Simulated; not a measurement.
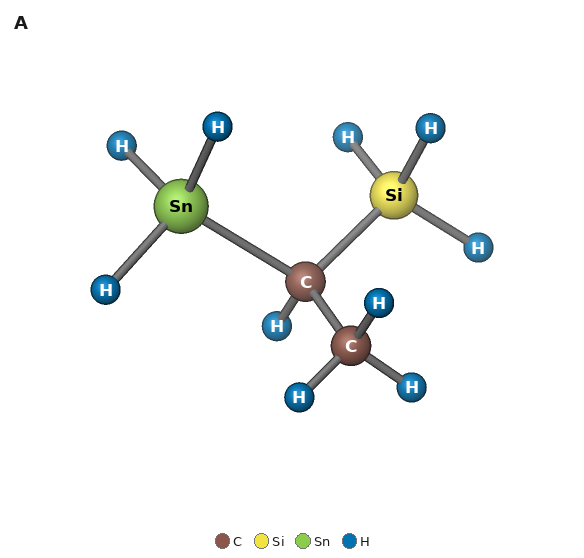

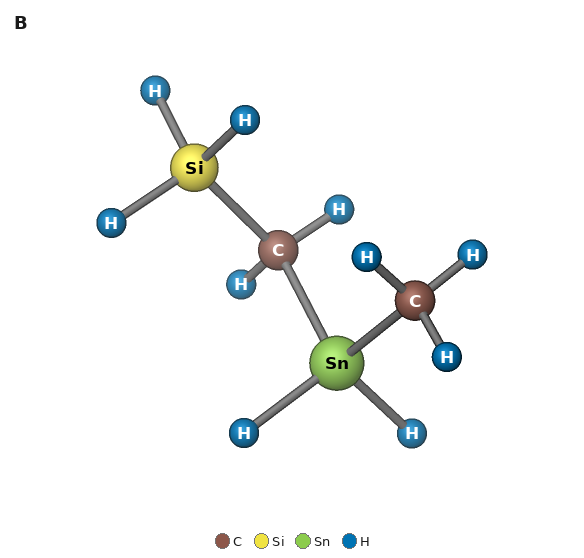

2 stationary structures of one formula. Geometries: PBE0-D4/def2-TZVP. Electronic energies: CCSD(T)/CBS (MP2 limit from def2-TZVPP and def2-QZVPP plus CCSD(T) − MP2), without zero-point energy. No frequency run is at hand to confirm each as a minimum. Each is one conformer, not always the lowest.

How are they related?

Answer. They are constitutional isomers of C2H10SiSn: A `C[C@H]([SiH3])[SnH3]`, B `[CH3][SnH2][CH2][SiH3]`.

Which is lowest in energy, and by how much?

Answer. B is lowest; A lies 0.480 eV above it.

Give E(B) − E(A) in eV at these levels too: ωB97M-V/def2-TZVPP; r2SCAN-D4/def2-TZVPP; B3LYP-D4/def2-TZVPP; RHF-CCSD(T) (frozen core)/def2-TZVPP; PBE-D4/def2-TZVPP; PBE0-D4/def2-TZVP; ωB97X-V/def2-TZVPP; CCSD(T)/CBS (MP2 limit from def2-TZVPP and def2-QZVPP plus CCSD(T) − MP2).

```tsv
level	E(B) − E(A) (eV)
ωB97M-V/def2-TZVPP	−0.431
r2SCAN-D4/def2-TZVPP	−0.440
B3LYP-D4/def2-TZVPP	−0.425
RHF-CCSD(T) (frozen core)/def2-TZVPP	−0.446
PBE-D4/def2-TZVPP	−0.409
PBE0-D4/def2-TZVP	−0.404
ωB97X-V/def2-TZVPP	−0.416
CCSD(T)/CBS (MP2 limit from def2-TZVPP and def2-QZVPP plus CCSD(T) − MP2)	−0.480
```

Timing: 14 of the runs behind this (inputs of 14 atoms) took 1.8 to 27 s of wall time each (median 3.5 s), on one NVIDIA H100 GPU, with 2 threads of AMD EPYC 7R13. The hosts and some GPUs were shared, so the times are rough. The program was a development build.
